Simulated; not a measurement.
# States layer by layer in 1T-BiTeBr bilayer

The density of states of 1T-BiTeBr bilayer, projected onto the atoms of each layer (PBE-D3(BJ), 12 × 12 k-points in the plane). Symbols along the top name the layers, the dashed line is the valence edge. The brightest or darkest 1 % of values share one colour.

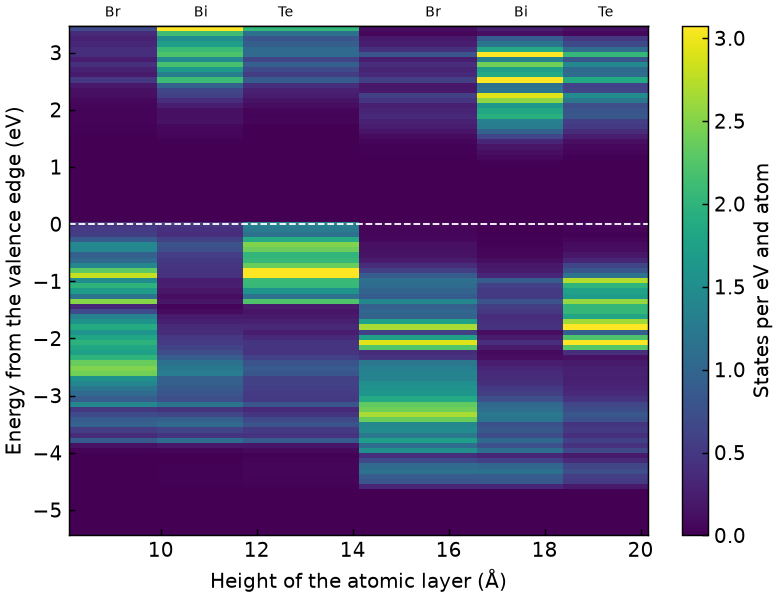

On this mesh of k-points the gap is 1.04 eV, and no layer has states in it. In the top 1 eV of the valence band the Te layer at 12.6 Å has the most states per atom (2.13 per eV), in the lowest 1 eV of the conduction band the Bi layer at 17.5 Å (0.79). Only some of the empty bands were computed, so the map stops below the last of them and may lack states near its top. Spin–orbit coupling is left out. Whether such a sheet can be made isn't tested here.

Cost of the run (SCF, bands and DOS, PBE-D3(BJ), BiTeBr, 6 atoms, k-mesh 12×12×1, cutoff 420 eV): 35 s of wall time on 4 threads of Arm Neoverse V1, shared host.
